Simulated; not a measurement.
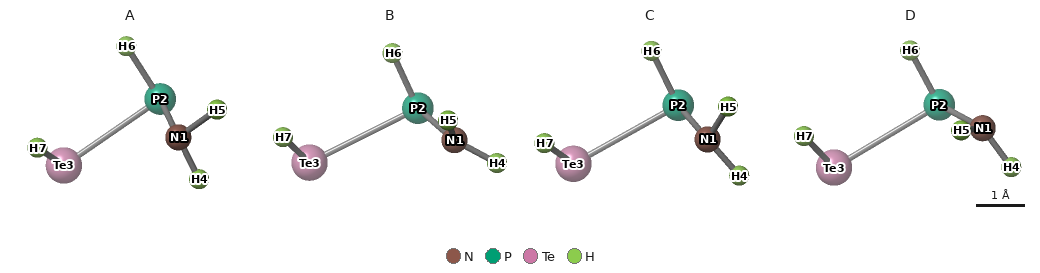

4 geometries from one relaxation of PNH4Te, in shuffled order. A ball-and-stick model, seen at a tilt.

The run was meant to prepare an end point of a later path (inversion) calculation, from a guessed geometry; whether the relaxed structure still is that end point isn't judged here.

The calculation used an electronic-structure code, RKS PBE-D4/def2-SVPD. (no spin polarisation; force threshold 0.015 eV/Å; at most 40 steps)

Q: Put them in the order of the run, from the start to the converged end.

A: A, C, B, D. They are steps 0, 4, 7, 14, at +49.8 kJ/mol, +21.0 kJ/mol, +10.5 kJ/mol relative to the last. Over 13 accepted moves (14 points after the start) the energy falls by 49.8 kJ/mol. Largest force component: 3.4 eV/Å at the start, 0.0084 eV/Å at the end. The line search rejected the trial step at point 13 of the run, counted from 0. The largest move after the best rigid fit is that of H5, 0.91 Å. Largest moves by element: H 0.91 Å, N 0.57 Å, Te 0.27 Å, P 0.13 Å. Near-neighbour distances that change, for instance: P2–Te3 2.470 → 2.568 Å, N1–H5 1.100 → 1.023 Å, Te3–H7 1.761 → 1.685 Å, N1–P2 1.770 → 1.727 Å. Among the angles between lasting bonds that change: N1–P2–Te3 91.7° → 109.7°, P2–N1–H5 106.3° → 120.0°, H4–N1–H5 103.0° → 110.9°. Cost: 20 s on 2 threads of AMD EPYC 9R14 (Zen 4) (shared host), peak memory 0.16 GiB.
